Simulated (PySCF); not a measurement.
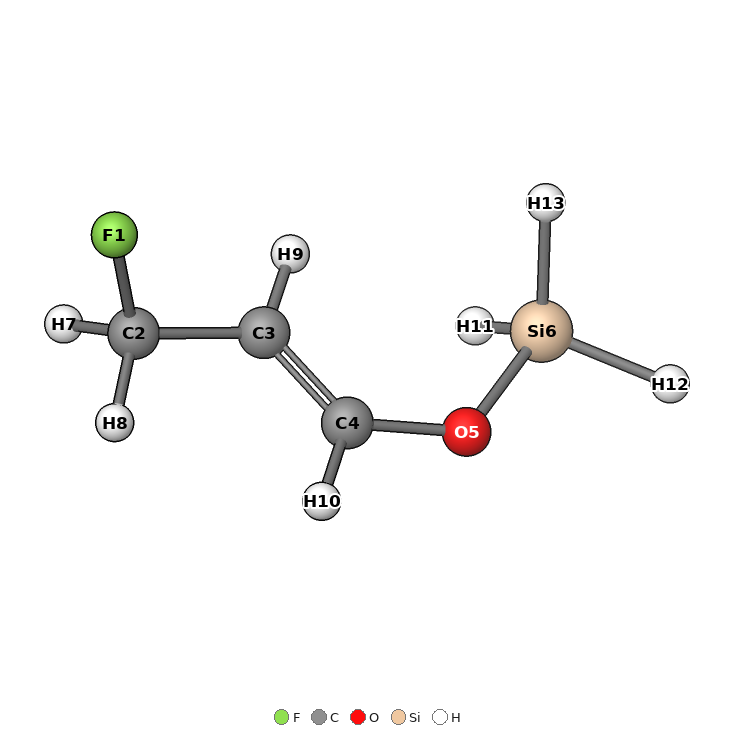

The computed structure is the end point of a PBE0-D3(BJ)/def2-SVP optimisation. No frequency run is at hand to confirm it as a minimum. Method: B3LYP/pcJ-1 indirect spin-spin coupling, non-relativistic, gas phase (PySCF 2.14.0). Isotopes: 13C, 19F, 1H, 17O, 29Si.

Give the spin–spin coupling constants of these pairs, with the number of bonds between them: Si6/H12, F1/C3, F1/H8, F1/H9.

```tsv
pair	bonds apart	J (Hz)
Si6, H12	1	−259.6
F1, C3	2	17.4
F1, H8	2	54.4
F1, H9	3	4.7
```

Density functionals are unreliable for couplings to fluorine, so those rows may be far off.

The B3LYP/pcJ-1 indirect spin-spin coupling run behind this (13 atoms in its input) needed 38 s of wall time on one thread of Arm Neoverse V1, with a peak memory of 1 GiB. The host was shared with other jobs.
